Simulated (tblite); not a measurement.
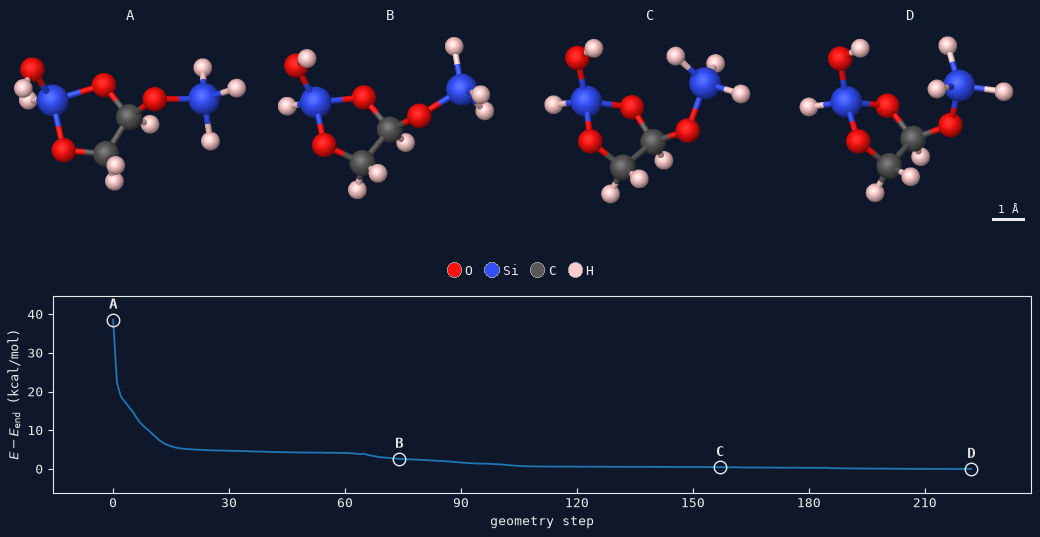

Frames of a relaxation of C$_{2}$H$_{8}$O$_{4}$Si$_{2}$, marked on the history of the run. Style: ball-and-stick. Shown face on.

Computed with tblite, GFN2-xTB geometry optimisation, gas phase. 

**Describe the path.**

An H atom moves most after the best rigid fit: 3.38 Å. Largest moves by element: H 3.38 Å, O 1.55 Å, C 1.04 Å, Si 1.03 Å. Near-neighbour distances that change, for instance: C–C 1.435 → 1.550 Å, O–Si 1.737 → 1.626 Å, O–Si 1.706 → 1.606 Å, O–Si 1.724 → 1.646 Å. Among the angles between lasting bonds that change: C–O–Si 104.5° → 128.7°, Si–O–H 107.1° → 122.5°, O–Si–H 111.2° → 97.0°. Among other motions, torsion angles change about C–O by about 155°, O–Si by about 65°, O–Si by about 20°. Over 222 geometry steps the energy falls by 38.6 kcal/mol. Cost: 2.9 s on 1 thread of Arm Neoverse N1, on a shared host. From step 0 to 74: an H atom moves most (1.23 Å), energy −36.0 kcal/mol. From step 74 to 157: H atoms move most (1.71 Å), energy −2.18 kcal/mol. From step 157 to 222: H atoms move most (1.08 Å), energy −0.44 kcal/mol.

| step | E − E(0), kcal/mol |
| --- | --- |
| 0 | 0.00 |
| 1 | -16.31 |
| 2 | -19.84 |
| 3 | -21.17 |
| 4 | -22.46 |
| 5 | -23.65 |
| 6 | -25.26 |
| 7 | -26.64 |
| 8 | -27.63 |
| 9 | -28.45 |
| 10 | -29.37 |
| 21 | -33.56 |
| 32 | -33.92 |
| 43 | -34.25 |
| 55 | -34.36 |
| 66 | -34.99 |
| 77 | -36.12 |
| 88 | -36.76 |
| 99 | -37.32 |
| 110 | -37.95 |
| 122 | -38.00 |
| 133 | -38.02 |
| 144 | -38.03 |
| 155 | -38.11 |
| 166 | -38.21 |
| 177 | -38.26 |
| 189 | -38.43 |
| 200 | -38.53 |
| 211 | -38.57 |
| 222 | -38.58 |
